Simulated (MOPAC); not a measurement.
**Property calculation of BSiH₄O₂**

- system: BSiH₄O₂, multiplicity 2
- method: MNDO, ROHF (MOPAC 23.2.5)

The geometry was optimised with MNDO.

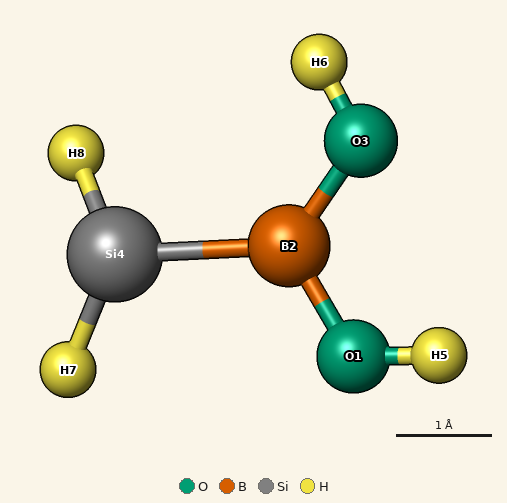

**Figure 1.** The structure (ball-and-stick view, seen at an oblique angle; atoms are numbered from 1 in the order of the input). Bond lengths as drawn: B–O 1.36 to 1.37 Å, B–Si 1.92 Å, H–O 0.94 to 0.95 Å and H–Si 1.37 Å.

**Key numbers**

- outcome: converged
- heat of formation: −127.23 kcal/mol
- basis functions: 20
- dipole moment: 1.40 D
- hardware: 1 thread of Arm Neoverse N1, 90 GiB of memory available, shared host
- peak memory: 0.13 GiB

**Notes**

MOPAC's energies along a path are heats of formation.

**Input file (bh4o2si.mop)**
```
CHARGE=0 PI RHF LOCALIZE PL DOUBLET 1SCF MNDO AUX(PRECISION=6) T=10M THREADS=1
BH4O2Si

O     -0.776702 +1     1.377178 +1    -0.593238 +1
B      0.044257 +1     0.450415 +1    -0.032499 +1
O      1.159072 +1     1.007444 +1     0.544467 +1
Si    -0.441988 +1    -1.399853 +1    -0.173685 +1
H     -0.554026 +1     2.296156 +1    -0.556904 +1
H      1.752886 +1     0.393380 +1     0.943507 +1
H     -1.692276 +1    -1.704220 +1    -0.645080 +1
H     -0.026448 +1    -2.173392 +1     0.883453 +1
```

Launched with:
```bash
mopac bh4o2si.mop
```

**Output**
```
MOPAC v23.2.5
MNDO CALCULATION RESULTS

 *  MNDO       - The MNDO Hamiltonian to be used
 *  DOUBLET    - SPIN STATE DEFINED AS A DOUBLET
 *  RHF        - RESTRICTED HARTREE-FOCK CALCULATION
 *
 *
 *
 *                 CHARGE ON SYSTEM = 0
 *
 *
 *
 *  1SCF       - DO 1 SCF AND THEN STOP
 *  THREADS=1  - MULTI-THREADING NOT USED
 *  AUX        - OUTPUT AUXILIARY INFORMATION
 *  LOCALIZE   - LOCALIZED ORBITALS TO BE PRINTED
 *  PI         - BONDS MATRIX, SPLIT INTO SIGMA-PI-DELL COMPONENTS, TO BE PRINTED
 *  PL         - MONITOR CONVERGENCE IN DENSITY MATRIX
CHARGE=0 PI RHF LOCALIZE PL DOUBLET 1SCF MNDO AUX(PRECISION=6) T=10M THREADS=1
 BH4O2Si

   ATOM   CHEMICAL          X               Y               Z
  NUMBER   SYMBOL      (ANGSTROMS)     (ANGSTROMS)     (ANGSTROMS)

     1       O         -0.77670200  *   1.37717800  *  -0.59323800  *
     2       B          0.04425700  *   0.45041500  *  -0.03249900  *
     3       O          1.15907200  *   1.00744400  *   0.54446700  *
     4      Si         -0.44198800  *  -1.39985300  *  -0.17368500  *
     5       H         -0.55402600  *   2.29615600  *  -0.55690400  *
     6       H          1.75288600  *   0.39338000  *   0.94350700  *
     7       H         -1.69227600  *  -1.70422000  *  -0.64508000  *
     8       H         -0.02644800  *  -2.17339200  *   0.88345300  *

          CARTESIAN COORDINATES

    NO.       ATOM           X           Y           Z

     1         O         -0.7767      1.3772     -0.5932
     2         B          0.0443      0.4504     -0.0325
     3         O          1.1591      1.0074      0.5445
     4        Si         -0.4420     -1.3999     -0.1737
     5         H         -0.5540      2.2962     -0.5569
     6         H          1.7529      0.3934      0.9435
     7         H         -1.6923     -1.7042     -0.6451
     8         H         -0.0264     -2.1734      0.8835

           Empirical Formula: H4 O2 B Si  =     8 atoms

      MOLECULAR POINT GROUP   :   C1

 DOUBLET STATE CALCULATION

      THERE ARE   11 DOUBLY FILLED LEVELS

      RHF CALCULATION, NO. OF DOUBLY OCCUPIED LEVELS = 11

                       NO. OF SINGLY OCCUPIED LEVELS =    1
 ITERATION   1 PLS= 0.100E+01 0.000E+00 ENERGY     3489.202264 DELTAE 3389.2022644
 ITERATION   2 PLS= 0.107E+01 0.000E+00 ENERGY      -29.418318 DELTAE-3518.6205819
 ITERATION   3 PLS= 0.805E-01 0.000E+00 ENERGY      -62.133657 DELTAE  -32.7153394
 ITERATION   4 PLS= 0.524E-01 0.000E+00 ENERGY     -118.311642 DELTAE  -56.1779847
 ITERATION   5 PLS= 0.747E-02 0.000E+00 ENERGY      -83.546954 DELTAE   34.7646876
 ITERATION   6 PLS= 0.499E-02 0.000E+00 ENERGY      -83.862327 DELTAE   -0.3153731
 ITERATION   7 PLS= 0.391E-02 0.000E+00 ENERGY      -85.007231 DELTAE   -1.1449034
 ITERATION   8 PLS= 0.155E-02 0.000E+00 ENERGY      -84.216522 DELTAE    0.7907082
 ITERATION   9 PLS= 0.103E-02 0.000E+00 ENERGY      -84.223306 DELTAE   -0.0067834
 ITERATION  10 PLS= 0.739E-03 0.000E+00 ENERGY      -84.244241 DELTAE   -0.0209350
 ITERATION  11 PLS= 0.348E-03 0.000E+00 ENERGY      -84.231104 DELTAE    0.0131363
 ITERATION  12 PLS= 0.277E-03 0.000E+00 ENERGY      -84.231389 DELTAE   -0.0002843
 ITERATION  13 PLS= 0.224E-03 0.000E+00 ENERGY      -84.233011 DELTAE   -0.0016222
 ITERATION  14 PLS= 0.491E-04 0.000E+00 ENERGY      -84.231826 DELTAE    0.0011854
 ITERATION  15 PLS= 0.421E-04 0.000E+00 ENERGY      -84.231833 DELTAE   -0.0000077
 ITERATION  16 PLS= 0.358E-04 0.000E+00 ENERGY      -84.231859 DELTAE   -0.0000259
 ITERATION  17 PLS= 0.167E-04 0.000E+00 ENERGY      -84.231842 DELTAE    0.0000167
 ITERATION  18 PLS= 0.138E-04 0.000E+00 ENERGY      -84.231843 DELTAE   -0.0000004
                           AFTER MECI, ENERGY    -127.2336668

 -------------------------------------------------------------------------------
 CHARGE=0 PI RHF LOCALIZE PL DOUBLET 1SCF MNDO AUX(PRECISION=6) T=10M THREADS=1
 BH4O2Si

     1SCF WAS SPECIFIED, SO BFGS WAS NOT USED
     SCF FIELD WAS ACHIEVED

                              MNDO CALCULATION

          FINAL HEAT OF FORMATION =       -127.23367 KCAL/MOL =    -532.34566 KJ/MOL

          COSMO AREA              =        115.22 SQUARE ANGSTROMS
          COSMO VOLUME            =        103.27 CUBIC ANGSTROMS

          IONIZATION POTENTIAL    =          7.260365 EV          STATE:   1 DOUBLET A
          HOMO (SOMO) LUMO (EV)   =      -11.045 ( -3.531)  1.644
          NO. OF FILLED LEVELS    =         11
          AND NO. OF OPEN LEVELS  =          1
          MOLECULAR WEIGHT        =         74.9259         POINT GROUP:  C1

          MOLECULAR DIMENSIONS (Angstroms)

            Atom       Atom       Distance
            H     8    H     5     4.72544
            H     7    H     6     4.18917
            H     5   Si     4     0.50778

          SCF CALCULATIONS        =          1

          WALL-CLOCK TIME         =      0.012 SECONDS
          COMPUTATION TIME        =      0.013 SECONDS

   ATOM   CHEMICAL          X               Y               Z
  NUMBER   SYMBOL      (ANGSTROMS)     (ANGSTROMS)     (ANGSTROMS)

     1       O         -0.77670200  *   1.37717800  *  -0.59323800  *
     2       B          0.04425700  *   0.45041500  *  -0.03249900  *
     3       O          1.15907200  *   1.00744400  *   0.54446700  *
     4      Si         -0.44198800  *  -1.39985300  *  -0.17368500  *
     5       H         -0.55402600  *   2.29615600  *  -0.55690400  *
     6       H          1.75288600  *   0.39338000  *   0.94350700  *
     7       H         -1.69227600  *  -1.70422000  *  -0.64508000  *
     8       H         -0.02644800  *  -2.17339200  *   0.88345300  *

                             CARTESIAN COORDINATES

   1    O       -0.776702000     1.377178000    -0.593238000
   2    B        0.044257000     0.450415000    -0.032499000
   3    O        1.159072000     1.007444000     0.544467000
   4   Si       -0.441988000    -1.399853000    -0.173685000
   5    H       -0.554026000     2.296156000    -0.556904000
   6    H        1.752886000     0.393380000     0.943507000
   7    H       -1.692276000    -1.704220000    -0.645080000
   8    H       -0.026448000    -2.173392000     0.883453000

           Empirical Formula: H4 O2 B Si  =     8 atoms

      MOLECULAR POINT GROUP   :   C1

                  EIGENVALUES
 -42.29816 -40.07638 -22.31906 -20.00022 -18.55543 -15.15195 -14.42676 -13.55027
 -12.02660 -11.92209 -11.04536  -3.53089   1.64390   2.37410   2.63693   3.03344
   5.05487   5.39878   7.73210   8.25785

              NET ATOMIC CHARGES AND DIPOLE CONTRIBUTIONS

  ATOM NO.   TYPE          CHARGE      No. of ELECS.   s-Pop       p-Pop
    1          O          -0.255213        6.2552     1.76217     4.49305
    2          B          -0.230368        3.2304     1.27610     1.95427
    3          O          -0.284604        6.2846     1.76731     4.51729
    4         Si           0.918457        3.0815     1.12148     1.96006
    5          H           0.198145        0.8019     0.80185
    6          H           0.198494        0.8015     0.80151
    7          H          -0.261293        1.2613     1.26129
    8          H          -0.283618        1.2836     1.28362
 DIPOLE           X         Y         Z       TOTAL
 POINT-CHG.     0.673    -2.079    -0.772     2.318
 HYBRID         0.209     1.048     1.132     1.557
 SUM            0.881    -1.031     0.360     1.403

          ATOMIC ORBITAL ELECTRON POPULATIONS

     Atom    s        px        py        pz
    1  O   1.76217   1.61132   1.16757   1.71417
    2  B   1.27610   0.60366   0.85117   0.49944
    3  O   1.76731   1.35517   1.51424   1.64788
    4 Si   1.12148   0.68531   0.54577   0.72898
    5  H   0.80185
    6  H   0.80151
    7  H   1.26129
    8  H   1.28362

          SIGMA-PI BOND-ORDER MATRIX

                 S-SIGMA    P-SIGMA      P-PI     S-SIGMA    P-SIGMA      P-PI
                  O  1       O  1       O  1       B  2       B  2       B  2
------------------------------------------------------------------------------
 S-SIGMA  O  1   0.324879
 P-SIGMA  O  1   0.000000   1.496093
   P-PI   O  1   0.000000   0.000000   0.450518
 S-SIGMA  B  2   0.023469   0.188708   0.005636   0.847641
 P-SIGMA  B  2   0.162169   0.471464   0.007505   0.000000   1.684364
   P-PI   B  2   0.000172   0.006467   0.378493   0.000000   0.000000   0.773331
 S-SIGMA  O  3   0.000024   0.008729   0.000622   0.031849   0.139296   0.001981
 P-SIGMA  O  3   0.000008   0.009237   0.000068   0.168415   0.505090   0.000185
   P-PI   O  3   0.003703   0.001060   0.043358   0.000237   0.007347   0.325932
 S-SIGMA Si  4   0.000229   0.000682   0.001343   0.126278   0.140027   0.001593
 P-SIGMA Si  4   0.001757   0.002026   0.005250   0.269659   0.234873   0.000930
   P-PI  Si  4   0.000612   0.001882   0.001014   0.000172   0.000372   0.041956
 S-SIGMA  H  5   0.131147   0.791757   0.005737   0.000760   0.007794   0.002985
 S-SIGMA  H  6   0.001035   0.013160   0.000086   0.002216   0.000471   0.004346
 S-SIGMA  H  7   0.000100   0.000085   0.000076   0.013964   0.003741   0.003475
 S-SIGMA  H  8   0.000455   0.000836   0.001330   0.016278   0.004217   0.004815

                 S-SIGMA    P-SIGMA      P-PI     S-SIGMA    P-SIGMA      P-PI
                  O  3       O  3       O  3      Si  4      Si  4      Si  4
------------------------------------------------------------------------------
 S-SIGMA  O  3   0.315138
 P-SIGMA  O  3   0.000000   1.518065
   P-PI   O  3   0.000000   0.000000   0.396589
 S-SIGMA Si  4   0.000075   0.006613   0.000139   0.893932
 P-SIGMA Si  4   0.000059   0.018748   0.000361   0.000000   1.644383
   P-PI  Si  4   0.000005   0.004972   0.000673   0.000000   0.000000   0.053947
 S-SIGMA  H  5   0.000173   0.000015   0.008203   0.003190   0.006372   0.000933
 S-SIGMA  H  6   0.132215   0.801546   0.004893   0.000009   0.000191   0.000327
 S-SIGMA  H  7   0.000077   0.003165   0.000065   0.314662   0.551991   0.000553
 S-SIGMA  H  8   0.000033   0.000003   0.000619   0.299092   0.552165   0.000478

                 S-SIGMA    S-SIGMA    S-SIGMA    S-SIGMA
                  H  5       H  6       H  7       H  8
------------------------------------------------------
 S-SIGMA  H  5   0.960016
 S-SIGMA  H  6   0.000040   0.960567
 S-SIGMA  H  7   0.000003   0.000005   0.918481
 S-SIGMA  H  8   0.000909   0.000027   0.026519   0.907775

          NUMBER OF ITERATIONS =   8
          LOCALIZATION VALUE =   7.259552761

 NUMBER OF CENTERS  LMO ENERGY     COMPOSITION OF ORBITALS
                                   (AS PERCENT OF THE LMO)

  1    1.8646        -25.51701   O  1 64.67   B  2 34.35
  2    1.0154        -25.25935   O  3 99.24
  3    1.8637        -25.21666   O  3 64.97   B  2 33.81
  4    1.0166        -24.96711   O  1 99.18
  5    1.9617        -23.99905   O  3 59.25   H  6 39.83
  6    1.9605        -23.60883   O  1 59.41   H  5 39.62
  7    1.8191        -17.03202   B  2 66.89   SI 4 31.98
  8    1.8939        -14.72311   H  8 62.88   SI 4 36.42
  9    1.9136        -14.69962   H  7 61.64   SI 4 37.77
 10    1.2328        -13.22318   O  3 89.51   B  2  9.99
 11    1.2709        -13.12634   O  1 87.95   B  2 11.51

                     LOCALIZED ORBITALS

    ROOT NO.    1           2           3           4           5           6

           -25.51701   -25.25935   -25.21666   -24.96711   -23.99905   -23.60883

  S  O   1   0.38451    -0.01762     0.00184     0.80211     0.01981     0.29783
 PX  O   1   0.52006    -0.02111     0.01784    -0.50251     0.02536     0.24188
 PY  O   1  -0.33770    -0.00054    -0.01810    -0.14037    -0.01211     0.66433
 PZ  O   1   0.33817    -0.01200     0.01303    -0.27606     0.01553     0.07485

  S  B   2   0.29935     0.00115    -0.28850    -0.02939    -0.04105    -0.00929
 PX  B   2  -0.24864    -0.01679    -0.40463    -0.05774     0.00664     0.07449
 PY  B   2   0.40170     0.05689    -0.21191    -0.02440    -0.07468     0.01008
 PZ  B   2  -0.17536    -0.01351    -0.21503    -0.03082     0.01288     0.03990

  S  O   3  -0.01894     0.80844    -0.37555     0.02329     0.29609    -0.01612
 PX  O   3   0.01001     0.13128     0.53621    -0.02461     0.39296     0.01817
 PY  O   3   0.01766     0.56618     0.39303    -0.02718    -0.52366     0.01514
 PZ  O   3   0.00289     0.03165     0.25826    -0.01105     0.27609     0.00909

  S Si   4  -0.04654     0.03096     0.05705     0.00497    -0.00498     0.02183
 PX Si   4  -0.03820     0.01077     0.01847    -0.00529    -0.00259     0.02099
 PY Si   4  -0.05408     0.03642     0.07752     0.00404    -0.01073     0.01870
 PZ Si   4   0.00204    -0.00828    -0.01404     0.00001     0.00399    -0.00215

  S  H   5  -0.02409     0.02058     0.02693     0.00551    -0.01162     0.62947

  S  H   6   0.03966     0.00518     0.02123    -0.01759     0.63108     0.00781

  S  H   7   0.00233    -0.00937    -0.01858    -0.00603     0.00046    -0.00004

  S  H   8   0.01603    -0.00349    -0.00479    -0.00026    -0.00324    -0.00732

    ROOT NO.    7           8           9          10          11

           -17.03202   -14.72311   -14.69962   -13.22318   -13.12634

  S  O   1  -0.01405     0.00883    -0.00057    -0.00065    -0.00245
 PX  O   1  -0.00973     0.01277     0.00137     0.02897    -0.47031
 PY  O   1  -0.03641    -0.00485    -0.00059    -0.00423     0.08250
 PZ  O   1  -0.00126     0.00517     0.00178    -0.05198     0.80718

  S  B   2   0.67313    -0.04716    -0.04322     0.00403     0.00440
 PX  B   2  -0.09291     0.00961    -0.01235    -0.15910    -0.16733
 PY  B   2  -0.45465     0.01403     0.01858     0.02055     0.02056
 PZ  B   2  -0.02091     0.02083    -0.01051     0.27222     0.29441

  S  O   3  -0.00214    -0.00071     0.00617    -0.01276     0.00017
 PX  O   3   0.00022    -0.00469    -0.01388    -0.46250     0.02852
 PY  O   3  -0.00893     0.00134    -0.00828     0.07985    -0.00378
 PZ  O   3   0.00157    -0.00520    -0.00620     0.82135    -0.04822

  S Si   4   0.38653     0.42402     0.43939    -0.00634    -0.00755
 PX Si   4   0.14688     0.17858    -0.36180    -0.02205    -0.02625
 PY Si   4   0.38538    -0.25988    -0.10640     0.00849     0.01002
 PZ Si   4  -0.01866     0.29150    -0.20593     0.03006     0.03641

  S  H   5   0.04817    -0.01060     0.00086     0.00114     0.00061

  S  H   6  -0.00474     0.00543     0.00186    -0.00041    -0.00094

  S  H   7  -0.05966    -0.06005     0.78510     0.00243     0.00302

  S  H   8  -0.06057     0.79295    -0.05580    -0.00269    -0.00302

          BONDING CONTRIBUTION OF EACH M.O.

  1.7940  0.0470  1.7861  0.0509  1.9362  1.9263  1.6230  1.7652  1.7889  0.6606
  0.7517  0.0315 -1.7184 -1.6466 -1.6363 -1.8149 -1.8802 -1.8550 -1.8567 -1.7533

 *                    *
 * JOB ENDED NORMALLY *
 *                    *

 TOTAL JOB TIME:             0.02 SECONDS

 == MOPAC DONE ==
```
